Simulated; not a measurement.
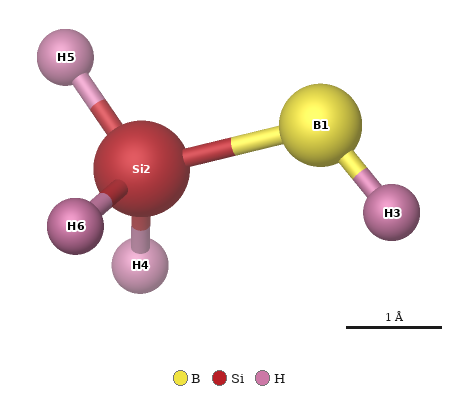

Fig. 1: The starting structure (ball-and-stick view, seen at a tilt; atoms are numbered from 1 in the order of the input). Bond lengths as drawn: B–H 1.20 Å, B–Si 2.02 Å and H–Si 1.49 Å.

**Run report: BSiH$_{4}$, geometry relaxation**

- system: BSiH$_{4}$, multiplicity 2
- method: PBE0/def2-SVP, UKS

Figures and captions count atoms from 1; the log counts them from 0 in places.

Output
```
The last accepted step is kept in runs//last_step.txt (removed where the run ends without a failure and the disk answers)
Functional definition: PBE0
  name "PBE0"
  parameter a = 0.25
  parameter kappa = 0.804
  parameter beta = 0.06672455060314922
  exchange = (1 - a)*pbe_x(kappa = kappa, mu = beta*pi^2/3) + a*exact_x
  correlation = pbe_c(beta = beta)
559 factors; integrals over basis functions are off by at most 3.8e-4 eV
mean field evaluation 1: about -8607.7604 eV, gradient 6.2e0 eV
mean field evaluation 2: about -8608.0949 eV, gradient 2.1e0 eV
mean field evaluation 4: about -8608.1381 eV, gradient 1.5e-1 eV
mean field evaluation 8: about -8608.1454 eV, gradient 5.1e-3 eV
mean field evaluation 16: about -8608.1454 eV, gradient 5.7e-5 eV
mean field -8608.14541940 eV, -316.3435093524 hartree, gradient 7.7e-6 eV, S^2 0.752554; 2 other end points of the search recorded, 0 dependent functions left out
the calculation of the forces begins
reference -8608.14544385 eV, -316.3435102508 hartree; 12, 11 occupied and 40, 41 virtual orbitals, 559 factors
relax step   1: F+E_penalty+E_count = -8608.14541940 eV  Δ(F+E_penalty+E_count) = +0.000e0 eV  max|allowed force component| = 5.267e-1 eV/Å  Δτ_max = 0.0000 Å  (55 SCF iters, accepted)
these checks for a lower state are left out or cut short: starts, cluster_reference, orbital_swaps, neighbouring_geometries, increment
559 factors; integrals over basis functions are off by at most 4.5e-4 eV
mean field -8608.21403594 eV, -316.3460309639 hartree, gradient 2.0e-5 eV, S^2 0.753185; 0 other end points of the search recorded, 0 dependent functions left out
[... from here on the field's lines of each further geometry are left out, up to the last ...]
relax step   2: F+E_penalty+E_count = -8608.21403594 eV  Δ(F+E_penalty+E_count) = -6.862e-2 eV  max|allowed force component| = 5.224e-1 eV/Å  Δτ_max = 0.1583 Å  (32 SCF iters, accepted)
relax step   3: F+E_penalty+E_count = -8608.23473711 eV  Δ(F+E_penalty+E_count) = -2.070e-2 eV  max|allowed force component| = 2.259e-1 eV/Å  Δτ_max = 0.0476 Å  (33 SCF iters, accepted)
relax step   4: F+E_penalty+E_count = -8608.24469584 eV  Δ(F+E_penalty+E_count) = -9.959e-3 eV  max|allowed force component| = 7.182e-2 eV/Å  Δτ_max = 0.0578 Å  (36 SCF iters, accepted)
relax step   5: F+E_penalty+E_count = -8608.25134889 eV  Δ(F+E_penalty+E_count) = -6.653e-3 eV  max|allowed force component| = 2.063e-1 eV/Å  Δτ_max = 0.1077 Å  (39 SCF iters, accepted)
relax step   6: F+E_penalty+E_count = -8608.24389127 eV  Δ(F+E_penalty+E_count) = +7.458e-3 eV  max|allowed force component| = 2.505e-1 eV/Å  Δτ_max = 0.1127 Å  (36 SCF iters, rejected (line search))
relax step   7: F+E_penalty+E_count = -8608.24608801 eV  Δ(F+E_penalty+E_count) = +5.261e-3 eV  max|allowed force component| = 3.196e-1 eV/Å  Δτ_max = 0.0549 Å  (35 SCF iters, rejected (line search))
relax step   8: F+E_penalty+E_count = -8608.25521982 eV  Δ(F+E_penalty+E_count) = -3.871e-3 eV  max|allowed force component| = 9.617e-2 eV/Å  Δτ_max = 0.0265 Å  (35 SCF iters, accepted)
relax step   9: F+E_penalty+E_count = -8608.25029970 eV  Δ(F+E_penalty+E_count) = +4.920e-3 eV  max|allowed force component| = 1.166e-1 eV/Å  Δτ_max = 0.0829 Å  (36 SCF iters, rejected (line search))
relax step  10: F+E_penalty+E_count = -8608.25597837 eV  Δ(F+E_penalty+E_count) = -7.585e-4 eV  max|allowed force component| = 2.936e-2 eV/Å  Δτ_max = 0.0414 Å  (35 SCF iters, accepted)
relax step  11: F+E_penalty+E_count = -8608.25325270 eV  Δ(F+E_penalty+E_count) = +2.726e-3 eV  max|allowed force component| = 7.345e-2 eV/Å  Δτ_max = 0.0355 Å  (35 SCF iters, rejected (line search))
the calculation of the forces begins
reference -8608.25616007 eV, -316.3475789971 hartree; 12, 11 occupied and 40, 41 virtual orbitals, 559 factors
relax step  12: F+E_penalty+E_count = -8608.25613582 eV  Δ(F+E_penalty+E_count) = -1.575e-4 eV  max|allowed force component| = 4.219e-3 eV/Å  Δτ_max = 0.0124 Å  (32 SCF iters, accepted)
559 factors; integrals over basis functions are off by at most 3.8e-4 eV
mean field evaluation 128: about -8608.2561 eV, gradient 2.3e-5 eV
```

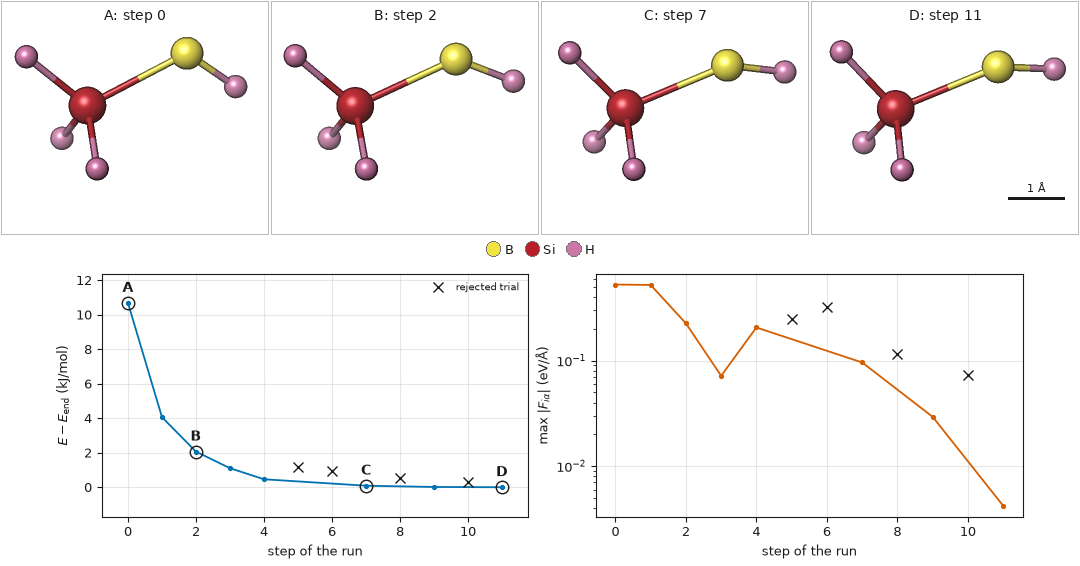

Fig. 2: Frames of the relaxation (ball-and-stick view, seen at a tilt) above the curves, on which the letters mark them (the first geometry is step 0 here and step 1 in the log).

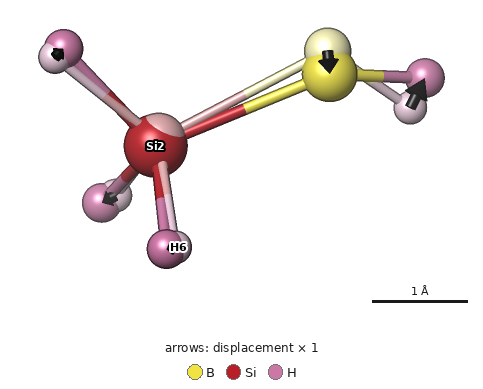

Fig. 3: Start (faint) and end (solid) with the displacements as black arrows, at true length (ball-and-stick view, seen at a tilt). The two geometries are laid on each other by the best rigid fit. Over 11 geometry steps the energy falls by 10.7 kJ/mol. Largest force component: 0.53 eV/Å at the start, 0.0042 eV/Å at the end. The line search rejected the trial steps at points 5, 6, 8, 10 (counted from 0) and went back. The atom that moves furthest after the best rigid fit is H3 (0.35 Å). Largest moves by element: H 0.35 Å, B 0.25 Å, Si 0.07 Å. Among the contacts that change: B1–Si2 2.018 → 1.984 Å, Si2–H4 1.491 → 1.500 Å. Among the angles that change: Si2–B1–H3 117.0° → 142.1°, B1–Si2–H4 111.7° → 116.9°, B1–Si2–H6 107.9° → 104.2°. (Atoms are counted from 1 in the order of the input.)

```
mean field -8608.25613582 eV, -316.3475781057 hartree, gradient 1.3e-5 eV, S^2 0.753268; 3 other end points of the search recorded, 0 dependent functions left out
the calculation of the forces begins
reference -8608.25616007 eV, -316.3475789971 hartree; 12, 11 occupied and 40, 41 virtual orbitals, 559 factors
Total energy: -8608.25616007 eV, -316.3475789971 hartree
Atom 0 at     0.362844    -0.019010    -0.718749 Å, force    -0.000128    -0.002892    -0.001934 eV/Å
Atom 1 at     1.063112    -0.935783     0.895144 Å, force     0.003946     0.003916     0.002260 eV/Å
Atom 2 at     0.216722    -0.162809    -1.904626 Å, force    -0.000075     0.001285     0.004219 eV/Å
Atom 3 at     1.216508    -2.425913     0.815460 Å, force    -0.000439    -0.002700    -0.001402 eV/Å
Atom 4 at     0.231283    -0.619084     2.097572 Å, force    -0.001332     0.000995    -0.002353 eV/Å
Atom 5 at     2.425231    -0.337500     1.097898 Å, force    -0.001972    -0.000604    -0.000790 eV/Å
Dipole moment:    -0.006773    -0.062485    -0.076930 e Å
```

Trajectory as extended XYZ (Å, eV, eV/Å), 12 frames, from step=1 to step=12
```
6
Properties=species:S:1:pos:R:3:forces:R:3 step=1 energy=-8608.14542
B     0.1120    0.0003   -0.6899    0.5267  -0.4695   0.2747
Si    1.0141   -0.8831    0.8848   -0.3564   0.3033   0.2208
H     0.5168   -0.2882   -1.7837   -0.2283   0.2362  -0.4330
H     1.1542   -2.3541    0.6855   -0.0388  -0.1471  -0.0995
H     0.3249   -0.6542    2.1867   -0.0073  -0.0249   0.1037
H     2.3937   -0.3208    0.9993    0.1042   0.1020  -0.0667
6
Properties=species:S:1:pos:R:3:forces:R:3 step=2 energy=-8608.21404
B     0.1937   -0.0685   -0.7140    0.1968  -0.1720  -0.1782
Si    1.0112   -0.8859    0.9380   -0.0340   0.0655  -0.3931
H     0.4511   -0.2155   -1.9080   -0.1432   0.1055   0.5224
H     1.1364   -2.3602    0.7037    0.0244  -0.0639   0.0874
H     0.3318   -0.6675    2.2509   -0.0671   0.0658  -0.0871
H     2.3915   -0.3025    1.0122    0.0230  -0.0008   0.0486
6
Properties=species:S:1:pos:R:3:forces:R:3 step=3 energy=-8608.23474
B     0.1964   -0.0756   -0.7056    0.1416  -0.0947  -0.1013
Si    1.0230   -0.8965    0.9228   -0.0358   0.0175  -0.1698
H     0.4307   -0.1920   -1.8935   -0.0989   0.0653   0.2259
H     1.1525   -2.3785    0.7276    0.0133  -0.0095   0.0553
H     0.3112   -0.6474    2.2130   -0.0195   0.0221  -0.0368
H     2.4019   -0.3101    1.0183   -0.0007  -0.0008   0.0267
6
Properties=species:S:1:pos:R:3:forces:R:3 step=4 energy=-8608.24470
B     0.2182   -0.0841   -0.7060    0.0718   0.0030  -0.0544
Si    1.0361   -0.9098    0.9086   -0.0162  -0.0589   0.0318
H     0.3857   -0.1561   -1.8984   -0.0472   0.0127   0.0319
H     1.1726   -2.3995    0.7674    0.0058   0.0375   0.0114
H     0.2913   -0.6307    2.1746    0.0045  -0.0015  -0.0105
H     2.4118   -0.3199    1.0366   -0.0187   0.0071  -0.0102
6
Properties=species:S:1:pos:R:3:forces:R:3 step=5 energy=-8608.25135
B     0.3202   -0.0497   -0.7081   -0.0165   0.0495   0.0470
Si    1.0445   -0.9357    0.9112   -0.1011   0.1277  -0.1687
H     0.2956   -0.1540   -1.9053   -0.0045  -0.0162  -0.0314
H     1.1935   -2.4124    0.7996    0.0523  -0.2063   0.0336
H     0.2620   -0.6302    2.1412   -0.0503   0.0203   0.0789
H     2.3999   -0.3182    1.0441    0.1201   0.0250   0.0405
6
Properties=species:S:1:pos:R:3:forces:R:3 step=6 energy=-8608.24389 accepted=F
B     0.3976    0.0299   -0.7178   -0.0423  -0.2505  -0.0322
Si    1.0611   -0.9525    0.8780    0.0993   0.1331   0.1282
H     0.1865   -0.1747   -1.8863   -0.0006   0.0866  -0.0129
H     1.2367   -2.4462    0.8460   -0.0600   0.0806  -0.1097
H     0.2177   -0.6177    2.0690   -0.0065  -0.0066  -0.0074
H     2.4162   -0.3390    1.0939    0.0101  -0.0432   0.0340
6
Properties=species:S:1:pos:R:3:forces:R:3 step=7 energy=-8608.24609 accepted=F
B     0.2835   -0.0278   -0.7126    0.1429  -0.0146   0.2877
Si    1.0545   -0.9217    0.8894    0.0105  -0.1126   0.1546
H     0.2901   -0.1723   -1.8956   -0.0508  -0.0128  -0.3196
H     1.2038   -2.4214    0.7966   -0.0238   0.1670  -0.0275
H     0.2534   -0.6196    2.1192    0.0365  -0.0277  -0.0229
H     2.4304   -0.3373    1.0856   -0.1152   0.0007  -0.0723
6
Properties=species:S:1:pos:R:3:forces:R:3 step=8 energy=-8608.25522
B     0.3289   -0.0319   -0.7110    0.0029   0.0026  -0.0962
Si    1.0482   -0.9344    0.9016   -0.0006   0.0022  -0.0006
H     0.2698   -0.1582   -1.9102   -0.0057   0.0080   0.0921
H     1.2058   -2.4225    0.8092    0.0053  -0.0149   0.0061
H     0.2508   -0.6257    2.1283   -0.0042   0.0009  -0.0045
H     2.4123   -0.3274    1.0648    0.0023   0.0012   0.0029
6
Properties=species:S:1:pos:R:3:forces:R:3 step=9 energy=-8608.25030 accepted=F
B     0.4026    0.0047   -0.7213   -0.1166  -0.0886   0.0750
Si    1.0545   -0.9428    0.8957    0.0994   0.0876  -0.0464
H     0.2011   -0.1768   -1.8920    0.0234   0.0327  -0.0635
H     1.2193   -2.4316    0.8177   -0.0168  -0.0009  -0.0080
H     0.2258   -0.6248    2.0995   -0.0187   0.0199  -0.0208
H     2.4123   -0.3287    1.0831    0.0293  -0.0506   0.0637
6
Properties=species:S:1:pos:R:3:forces:R:3 step=10 energy=-8608.25598
B     0.3530   -0.0239   -0.7179    0.0044   0.0061  -0.0232
Si    1.0598   -0.9351    0.8962    0.0204   0.0238   0.0177
H     0.2285   -0.1609   -1.9080    0.0008  -0.0003   0.0294
H     1.2135   -2.4240    0.8133    0.0030  -0.0203   0.0006
H     0.2367   -0.6205    2.1056   -0.0004  -0.0014  -0.0118
H     2.4242   -0.3357    1.0935   -0.0281  -0.0079  -0.0126
6
Properties=species:S:1:pos:R:3:forces:R:3 step=11 energy=-8608.25325 accepted=F
B     0.3808   -0.0032   -0.7101   -0.0122  -0.0734   0.0222
Si    1.0668   -0.9440    0.8965   -0.0293   0.0702  -0.0543
H     0.2079   -0.1693   -1.8874   -0.0121   0.0245  -0.0649
H     1.2219   -2.4351    0.8207   -0.0039   0.0235  -0.0010
H     0.2130   -0.6154    2.0805    0.0442  -0.0160   0.0295
H     2.4253   -0.3332    1.0825    0.0133  -0.0287   0.0686
6
Properties=species:S:1:pos:R:3:forces:R:3 step=12 energy=-8608.25614
B     0.3628   -0.0190   -0.7187   -0.0001  -0.0029  -0.0019
Si    1.0631   -0.9358    0.8951    0.0039   0.0039   0.0023
H     0.2167   -0.1628   -1.9046   -0.0001   0.0013   0.0042
H     1.2165   -2.4259    0.8155   -0.0004  -0.0027  -0.0014
H     0.2313   -0.6191    2.0976   -0.0013   0.0010  -0.0024
H     2.4252   -0.3375    1.0979   -0.0020  -0.0006  -0.0008
```

This output came from the following input.

Input
```yaml
basis:
  gaussian: {orbitals: def2-SVP}
crystal:
  periodic: [false, false, false]
  atoms:
    - {symbol: B, position_ang: [0.112000, 0.000300, -0.689900]}
    - {symbol: Si, position_ang: [1.014100, -0.883100, 0.884800]}
    - {symbol: H, position_ang: [0.516800, -0.288200, -1.783700]}
    - {symbol: H, position_ang: [1.154200, -2.354100, 0.685500]}
    - {symbol: H, position_ang: [0.324900, -0.654200, 2.186700]}
    - {symbol: H, position_ang: [2.393700, -0.320800, 0.999300]}
magnetization: {spin_polarized: true, initial_magnetization: 1}
hamiltonian: {xc: {name: PBE0}}
relax: {}
```

Launched with:
```bash
dft run run.yaml --threads 1 --pin off --max-ram 3480MiB --events-out events.jsonl --progress --plain --runs-dir runs
```

Results in brief

```csv
quantity,value
outcome,converged
total energy,−316.347579 hartree
basis functions,52
largest force,0.006 eV/Å
⟨S²⟩,0.753
SCF solution under orbital rotations,stable
dipole moment,0.48 D
hardware,"1 thread of Arm Neoverse V1, 24 GiB of memory available, shared host"
wall time,26 s
peak memory,0.12 GiB
```
